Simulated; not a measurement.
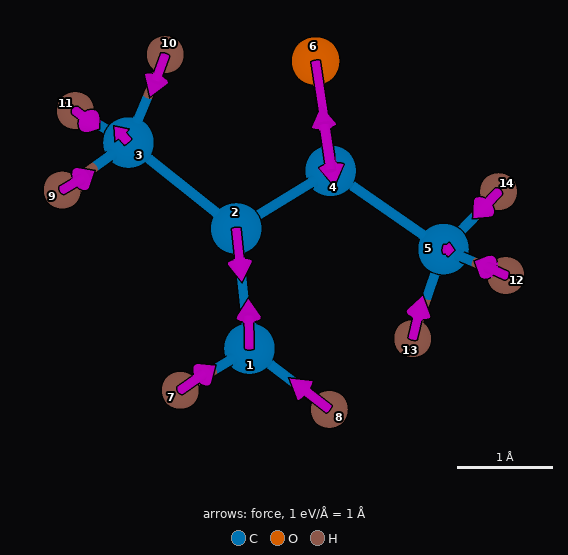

Starting geometry of C₅H₈O with the computed forces as purple arrows. The picture is a ball-and-stick view, seen at a tilt.

The start comes from PBE-D4/def2-SVP.

Method: RKS PBE0-D4/def2-TZVP. Set-up: force threshold 0.005 eV/Å; at most 150 steps.

### What follows when this structure is relaxed?

It isn't relaxed: the largest force vector, on O6, is 1.42 eV/Å. The final displacements follow the starting forces only in part (cosine between the two patterns 0.47). The energy falls by 0.074 eV in 9 accepted moves (12 points after the start). Largest force component: 1.3 eV/Å at the start, 0.0014 eV/Å at the end. The line search rejected the trial steps at points 3, 6, 9 of the run, counted from 0. The forces were under the threshold at step 7 (counted from 0), but the run went on from there. The largest move after the best rigid fit is that of H12, 0.060 Å. Largest moves by element: H 0.060 Å, O 0.032 Å, C 0.031 Å. Among the contacts that change: C1–C2 1.353 → 1.333 Å, C1–H7 1.102 → 1.085 Å, C3–H10 1.109 → 1.092 Å, C5–H14 1.104 → 1.088 Å. Cost: 57 s on 4 threads of Arm Neoverse V1 (shared host).
